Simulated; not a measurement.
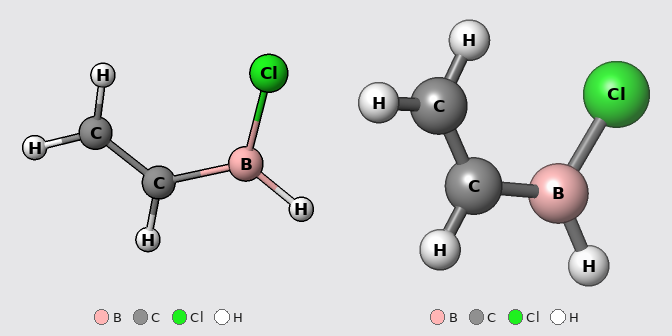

The same structure drawn twice, from different directions.

Computed geometry: PBE0-D4/def2-TZVP optimisation. No frequency run is at hand to confirm it as a minimum.

What does the picture show?

Formula C2H4BCl. The point group is Cs. All atoms lie on one plane. Coordination: 1 B trigonal planar; 2 C trigonal planar.

The PBE0-D4/def2-TZVP run behind this (8 atoms in its input) took 24 s of wall time on 2 threads of Arm Neoverse V2. The host was shared, so the time is rough. The program was a development build.
